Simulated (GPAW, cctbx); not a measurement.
# Convergence of structure factors with the cutoff: SnSb

SnSb (space group F4̄3m, No. 216); a = 6.865 Å. Three structure factors of the conventional cell, by PBE in GPAW, with cutoffs from 300 eV to 650 eV on a 6 × 6 × 6 mesh. The geometry is the one relaxed with PBE.

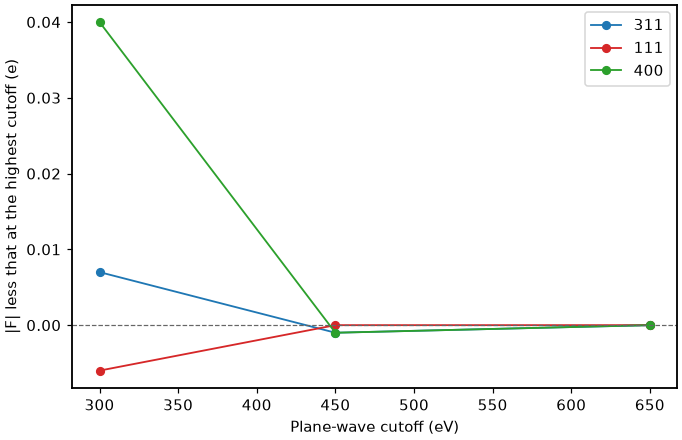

At 300 eV the worst of the three is off by 0.040 e from the last run. From 450 eV on, all three stay within 0.005 e of it. Bonding changes these structure factors by 0.50, 0.49 and 0.33 e.

Values given without a source come from calculations.

What the underlying runs cost (SnSb), on shared hosts:

| program | run | level | atoms | k-mesh | cutoff | hardware | runs | wall time |
| --- | --- | --- | --- | --- | --- | --- | --- | --- |
| GPAW | SCF and density | PBE | 2 | 6×6×6 | 450 eV | 4 MPI ranks of Arm Neoverse V1 | 1 | 6.2 s |
| cctbx | structure factors | – | – | – | – | 1 thread of Arm Neoverse V1 | 1 | 0.28 s |
| GPAW | SCF and density | PBE | 2 | 6×6×6 | 300 eV | 4 MPI ranks of Intel Xeon at 2.50GHz (Skylake/Cascade Lake) | 1 | 11 s |
| cctbx | structure factors | – | – | – | – | 1 thread of Intel Xeon at 2.50GHz (Skylake/Cascade Lake) | 2 | 0.62 to 0.67 s each |
| GPAW | SCF and density | PBE | 2 | 6×6×6 | 650 eV | 4 MPI ranks of Intel Xeon at 2.50GHz (Skylake/Cascade Lake) | 1 | 24 s |

Each time is that of one step. Some steps read the files of earlier runs, which need not all be listed here.
